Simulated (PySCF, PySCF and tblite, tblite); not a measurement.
# C4H10SeSi: a path driven as ring inversion, and NMR exchange, part 2 of 3

PySCF and tblite. Atoms count from 0.

## (10) Saddle search, leg 3

Job settings and geometry (Å):

```
{"job": {"xc": "GFN2-xTB", "basis": "xTB", "kind": "saddle"}, "charge": 0, "multiplicity": 1}
C      1.152398     0.782427    -0.618509
C      1.787887    -0.491310    -0.068708
Se     0.653497    -1.543174     1.164542
C     -0.997242    -1.398127     0.102959
C     -1.673532    -0.057899     0.333391
Si    -0.424698     1.388091     0.273134
H      1.896221     1.579887    -0.599829
H      0.900086     0.631938    -1.669692
H      2.069540    -1.177005    -0.872653
H      2.682404    -0.275523     0.517750
H     -1.631779    -2.238432     0.392306
H     -0.697002    -1.530527    -0.938501
H     -2.154632    -0.069325     1.312283
H     -2.468073     0.070416    -0.403814
H     -0.987453     2.468324    -0.547994
H     -0.107622     1.860238     1.623333
```

What it wrote:

```text
step      E/eV     max force
  0    -504.69621   0.0333
  1    -504.69356   0.0858
  2    -504.69527   0.0304
  3    -504.69379   0.0493
  4    -504.69127   0.0545
  5    -504.68742   0.0808
  6    -504.68442   0.0257
  7    -504.68032   0.0774
  8    -504.68282   0.0139
  9    -504.68081   0.0263
 10    -504.67919   0.0289
 11    -504.67797   0.0169
 12    -504.67665   0.0458
 13    -504.67743   0.0066
 14    -504.67681   0.0158
 15    -504.67638   0.0171
 16    -504.67613   0.0088
 17    -504.67596   0.0281
 18    -504.67605   0.0035
lowest wavenumbers (cm-1): -63.5 88.4 173.7 221.1 312.0 374.0
```

Point group C1; 1 imaginary mode, 64i cm⁻¹, carried by C0, H7, H6, C1. It was not shown to link both ends.

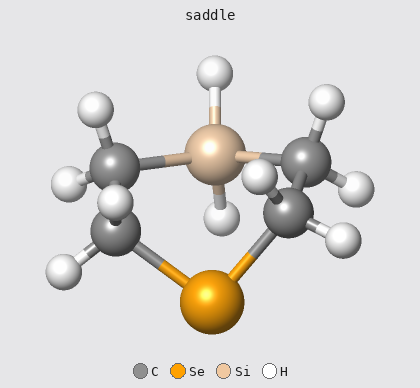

The saddle point.

## (11) Saddle search, leg 3

Job settings and geometry (Å):

```
{"job": {"xc": "GFN2-xTB", "basis": "xTB", "kind": "saddle"}, "charge": 0, "multiplicity": 1}
C      1.233207     0.900123    -0.546395
C      1.716949    -0.508065    -0.214460
Se     0.746980    -1.375524     1.267868
C     -0.963370    -1.442636     0.289506
C     -1.661155    -0.092840     0.230777
Si    -0.442182     1.378306     0.239065
H      1.971223     1.627473    -0.207963
H      1.178260     1.007798    -1.630797
H      1.588222    -1.183653    -1.062892
H      2.769474    -0.522933     0.070920
H     -1.572155    -2.203627     0.781193
H     -0.705092    -1.802995    -0.709222
H     -2.323977     0.008900     1.090496
H     -2.298792    -0.066939    -0.653941
H     -1.018787     2.462787    -0.565566
H     -0.218804     1.813824     1.621410
```

What it wrote:

```text
step      E/eV     max force
  0    -504.67531   0.0283
  1    -504.67598   0.0292
  2    -504.67601   0.0030
lowest wavenumbers (cm-1): -61.2 86.1 173.6 222.3 311.9 374.4
```

Point group C1; 1 imaginary mode, 61i cm⁻¹, carried by C0, H7, H6, C1. It was not shown to link both ends.

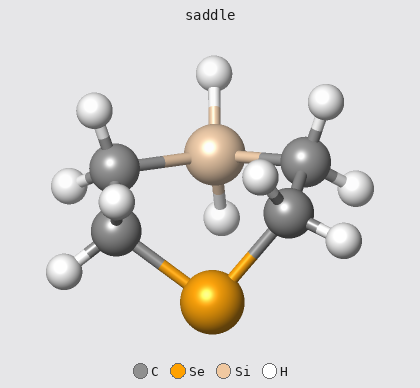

The saddle point.

## (12) Nudged elastic band, leg 4

Job settings and geometry (Å):

```
{"job": {"xc": "GFN2-xTB", "basis": "xTB", "kind": "neb"}, "charge": 0, "multiplicity": 1}
C      1.082502     0.688270    -0.750683
C      1.845187    -0.387894    -0.000237
Se     0.692587    -1.670737     0.988786
C     -1.001504    -1.377059     0.024838
C     -1.637476    -0.043941     0.381214
Si    -0.381393     1.390075     0.248759
H      1.788624     1.476421    -1.016392
H      0.708105     0.284654    -1.693335
H      2.475181    -0.980515    -0.668751
H      2.479664     0.054452     0.769896
H     -1.637972    -2.221202     0.299473
H     -0.773451    -1.449923    -1.039741
H     -2.028067    -0.098601     1.397947
H     -2.495409     0.118591    -0.274495
H     -0.966995     2.509354    -0.495378
H      0.081577     1.806836     1.575379
```

What it wrote:

```text
image   E - E0 / eV
  0       0.0000
  1       0.0587
  2       0.0846
  3       0.0564
  4       0.0211
  5      -0.0609
  6      -0.1088
```

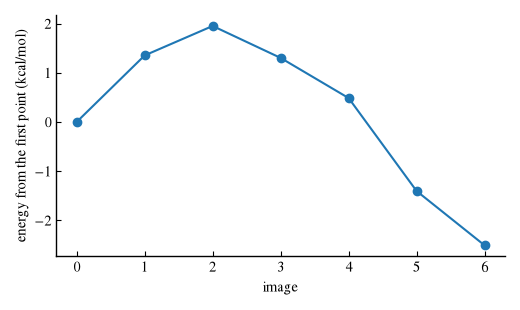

Energy along the band.

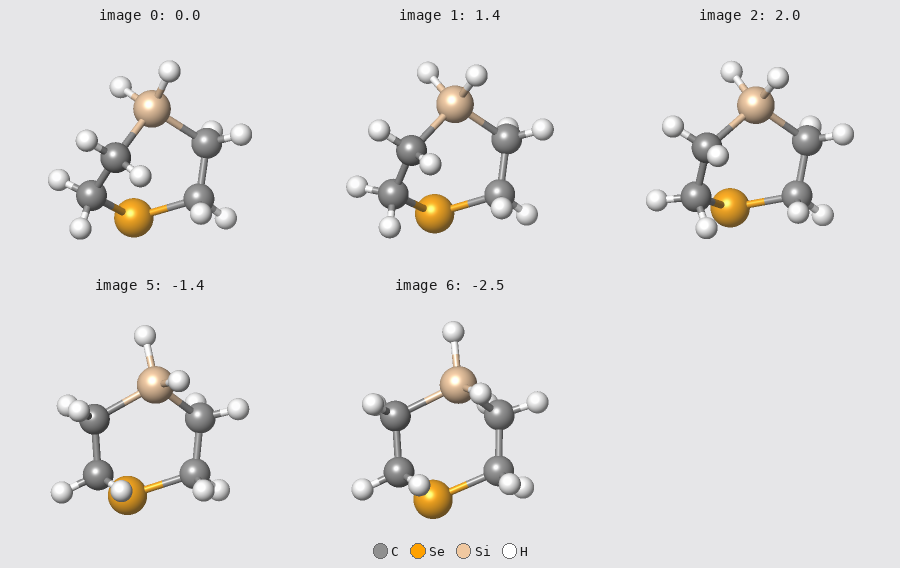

Images along the band, with energies in kcal/mol.

## (13) Saddle search, leg 4

Job settings and geometry (Å):

```
{"job": {"xc": "GFN2-xTB", "basis": "xTB", "kind": "saddle"}, "charge": 0, "multiplicity": 1}
C      1.220396     0.852044    -0.546711
C      1.766011    -0.516605    -0.143496
Se     0.699592    -1.528928     1.174367
C     -0.987014    -1.425014     0.165135
C     -1.668615    -0.092826     0.413618
Si    -0.484401     1.383493     0.146108
H      1.936505     1.618698    -0.249417
H      1.175380     0.894595    -1.636049
H      1.845602    -1.178885    -1.009152
H      2.754261    -0.439726     0.313071
H     -1.601190    -2.271252     0.480833
H     -0.723368    -1.558187    -0.886182
H     -2.025669    -0.073299     1.444681
H     -2.551057    -0.015162    -0.223997
H     -1.075675     2.272092    -0.863852
H     -0.280758     2.078961     1.421044
```

What it wrote:

```text
step      E/eV     max force
  0    -504.64909   0.0369
  1    -504.65790   0.0932
  2    -504.65164   0.0302
  3    -504.65679   0.0487
  4    -504.66042   0.0718
  5    -504.66377   0.0703
  6    -504.66919   0.0364
  7    -504.67278   0.1335
  8    -504.67105   0.0210
  9    -504.67335   0.0432
 10    -504.67496   0.0462
 11    -504.67573   0.0271
 12    -504.67560   0.0805
 13    -504.67596   0.0100
 14    -504.67597   0.0272
 15    -504.67601   0.0032
lowest wavenumbers (cm-1): -57.8 82.8 174.3 223.7 311.9 375.4
```

Point group C1; 1 imaginary mode, 58i cm⁻¹, carried by C0, H7, H6, C1. Steps downhill from it reached both ends.

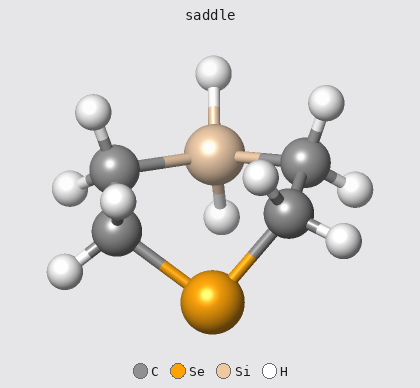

The saddle point.

## (14) Shieldings, start: PBE0/pcSseg-1 in tetrahydrofuran

Job settings and geometry (Å):

```
{"job": {"kind": "nmr", "xc": "PBE0", "basis": "pcSseg-1", "solvent": "tetrahydrofuran", "pop": false}, "charge": 0, "multiplicity": 1}
C      1.299697     0.769361    -0.616349
C      1.670595    -0.638468    -0.181589
Se     0.325405    -1.982241    -0.698910
C     -1.147290    -1.316304     0.428462
C     -1.630256     0.064634     0.018127
Si    -0.287313     1.399600     0.228604
H      2.137474     1.432480    -0.388992
H      1.177517     0.783545    -1.701189
H      2.598024    -0.974779    -0.651867
H      1.784299    -0.708378     0.902697
H     -0.784046    -1.326503     1.458705
H     -1.936585    -2.065778     0.329916
H     -2.508817     0.314725     0.617245
H     -1.962540     0.028068    -1.021239
H     -0.723502     2.648531    -0.398260
H     -0.020259     1.580450     1.663228
```

What it wrote:

```text
coarse grid: 59184 points
cycle   1  E = -2848.5699599306  dE = -5.777e-01  |g| = 7.362e-01  |ddm| = 3.689e+00
cycle   2  E = -2848.5616169157  dE =  8.343e-03  |g| = 5.538e-01  |ddm| = 6.665e-01
cycle   3  E = -2848.6061073286  dE = -4.449e-02  |g| = 1.613e-01  |ddm| = 5.125e-01
cycle   4  E = -2848.6124389059  dE = -6.332e-03  |g| = 3.050e-02  |ddm| = 1.754e-01
cycle   5  E = -2848.6126564092  dE = -2.175e-04  |g| = 7.923e-03  |ddm| = 2.929e-02
cycle   6  E = -2848.6126714260  dE = -1.502e-05  |g| = 1.168e-03  |ddm| = 6.607e-03
cycle   7  E = -2848.6126716781  dE = -2.521e-07  |g| = 3.607e-04  |ddm| = 1.497e-03
final grid: 123552 points
cycle   8  E = -2848.6127032910  dE = -6.353e-08  |g| = 4.002e-04  |ddm| = 2.157e-03
cycle   9  E = -2848.6127032890  dE =  2.010e-09  |g| = 4.530e-04  |ddm| = 8.131e-04
cycle  10  E = -2848.6127033136  dE = -2.461e-08  |g| = 2.223e-05  |ddm| = 3.886e-04
cycle  11  E = -2848.6127033137  dE = -1.137e-10  |g| = 8.240e-06  |ddm| = 3.022e-05
converged SCF energy = -2848.6127033137

GIAO shielding tensors (ppm)
atom      isotropic    diamagn.    paramagn.     s11        s22        s33       span
  0 C      172.144     250.834     -78.690    147.558    180.385    188.489     40.931
  1 C      153.521     246.592     -93.071    140.271    151.386    168.907     28.637
  2 Se    1554.044    2998.872   -1444.828   1233.718   1586.653   1841.761    608.043
  3 C      153.512     246.596     -93.084    140.258    151.371    168.906     28.649
  4 C      172.137     250.829     -78.692    147.560    180.371    188.482     40.922
  5 Si     396.483     879.036    -482.553    376.208    397.143    416.098     39.890
  6 H       30.305      29.115       1.190     24.918     27.234     38.762     13.844
  7 H       30.373      30.306       0.067     26.626     28.751     35.741      9.115
  8 H       28.800      29.038      -0.238     21.922     27.198     37.281     15.359
  9 H       28.571      29.828      -1.257     23.243     27.723     34.747     11.504
 10 H       28.570      29.829      -1.259     23.241     27.723     34.747     11.506
 11 H       28.801      29.040      -0.239     21.922     27.199     37.281     15.359
 12 H       30.304      29.113       1.191     24.917     27.234     38.761     13.844
 13 H       30.371      30.304       0.067     26.624     28.751     35.739      9.115
 14 H       27.676      28.697      -1.021     24.432     24.795     33.801      9.368
 15 H       27.610      29.022      -1.412     24.497     25.288     33.046      8.549
```

It took 27 s on 1 thread of Arm Neoverse V1, shared host; peak memory 0.94 GiB.

Key values: HOMO -6.15 eV, LUMO 0.63 eV; dipole 1.65 D.

## (15) Shieldings, saddle of leg 1: PBE0/pcSseg-1 in tetrahydrofuran

Job settings and geometry (Å):

```
{"job": {"kind": "nmr", "xc": "PBE0", "basis": "pcSseg-1", "solvent": "tetrahydrofuran", "pop": false}, "charge": 0, "multiplicity": 1}
C      1.448233     0.829304    -0.236951
C      1.599411    -0.683350    -0.259691
Se     0.148351    -1.572710    -1.251178
C     -1.164506    -1.365479     0.206023
C     -1.531559     0.079940     0.528284
Si    -0.375820     1.399351    -0.232046
H      1.989744     1.223521     0.624444
H      1.926468     1.251989    -1.121174
H      2.535531    -0.998191    -0.724759
H      1.556506    -1.105010     0.747322
H     -0.707532    -1.862956     1.065225
H     -2.033072    -1.951520    -0.098794
H     -1.568258     0.198195     1.612169
H     -2.539530     0.286836     0.167929
H     -0.798320     1.656388    -1.612770
H     -0.485646     2.613692     0.585966
```

What it wrote:

```text
coarse grid: 59184 points
cycle   1  E = -2848.5628677843  dE = -5.671e-01  |g| = 7.378e-01  |ddm| = 3.748e+00
cycle   2  E = -2848.5549733264  dE =  7.894e-03  |g| = 5.548e-01  |ddm| = 6.804e-01
cycle   3  E = -2848.5986586037  dE = -4.369e-02  |g| = 1.604e-01  |ddm| = 5.191e-01
cycle   4  E = -2848.6048584596  dE = -6.200e-03  |g| = 3.114e-02  |ddm| = 1.779e-01
cycle   5  E = -2848.6050910066  dE = -2.325e-04  |g| = 7.885e-03  |ddm| = 3.016e-02
cycle   6  E = -2848.6051058503  dE = -1.484e-05  |g| = 1.146e-03  |ddm| = 6.636e-03
cycle   7  E = -2848.6051061111  dE = -2.608e-07  |g| = 3.280e-04  |ddm| = 1.534e-03
final grid: 123552 points
cycle   8  E = -2848.6051578113  dE = -5.963e-08  |g| = 3.653e-04  |ddm| = 1.870e-03
cycle   9  E = -2848.6051578089  dE =  2.456e-09  |g| = 4.157e-04  |ddm| = 8.085e-04
cycle  10  E = -2848.6051578322  dE = -2.337e-08  |g| = 2.269e-05  |ddm| = 3.873e-04
cycle  11  E = -2848.6051578323  dE = -1.164e-10  |g| = 7.976e-06  |ddm| = 3.096e-05
converged SCF energy = -2848.6051578323

GIAO shielding tensors (ppm)
atom      isotropic    diamagn.    paramagn.     s11        s22        s33       span
  0 C      175.490     250.975     -75.485    155.847    175.772    194.851     39.004
  1 C      152.655     245.942     -93.287    141.150    143.338    173.477     32.328
  2 Se    1648.881    3000.325   -1351.444   1397.129   1655.850   1893.663    496.533
  3 C      153.760     244.425     -90.665    136.847    149.962    174.471     37.624
  4 C      179.053     251.215     -72.162    157.908    178.805    200.446     42.538
  5 Si     412.415     878.102    -465.687    377.165    421.611    438.470     61.304
  6 H       30.217      29.686       0.531     24.482     27.599     38.572     14.090
  7 H       29.964      29.583       0.381     25.672     27.834     36.386     10.714
  8 H       28.499      29.093      -0.594     21.834     27.082     36.581     14.747
  9 H       28.930      30.164      -1.235     23.379     28.051     35.359     11.981
 10 H       28.539      29.452      -0.913     21.698     28.341     35.577     13.879
 11 H       28.631      28.787      -0.156     21.783     27.313     36.797     15.014
 12 H       30.229      30.067       0.162     24.725     27.958     38.005     13.280
 13 H       30.018      29.365       0.653     25.020     27.913     37.121     12.101
 14 H       27.407      28.582      -1.174     24.572     24.876     32.773      8.201
 15 H       27.832      28.483      -0.651     24.539     25.147     33.809      9.270
```

Run time: 34 s. Hardware: 1 thread of Arm Neoverse V1, shared host; peak memory 0.95 GiB.

Key values: HOMO -6.20 eV, LUMO 0.58 eV; dipole 2.14 D.

The fields below are evaluated on a grid from the run's orbitals.

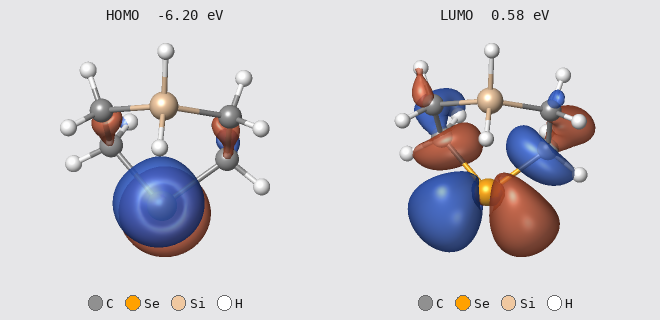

PBE0/pcSseg-1 orbitals near the gap, drawn at the value that encloses 70 % of each; the two colours are the two signs.

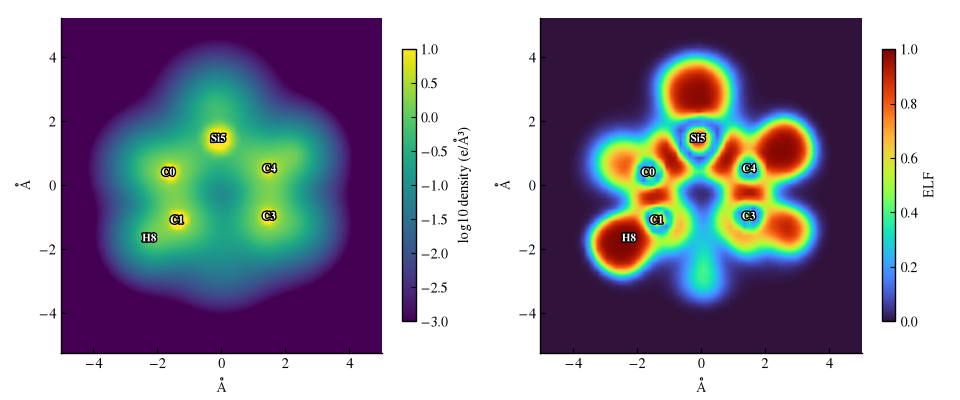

Density (left) and ELF (right) in a plane through or near 6 of the atoms.

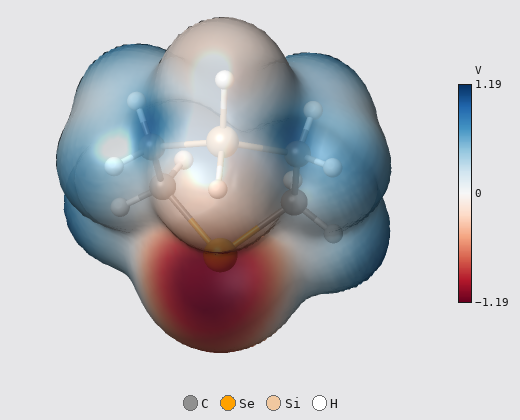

Electrostatic potential on the surface of density 0.002 e/bohr³; red is low, blue high. It runs from -1.19 V near Se2 to 1.00 V near H9.

(Part 2 of 3 ends here.)
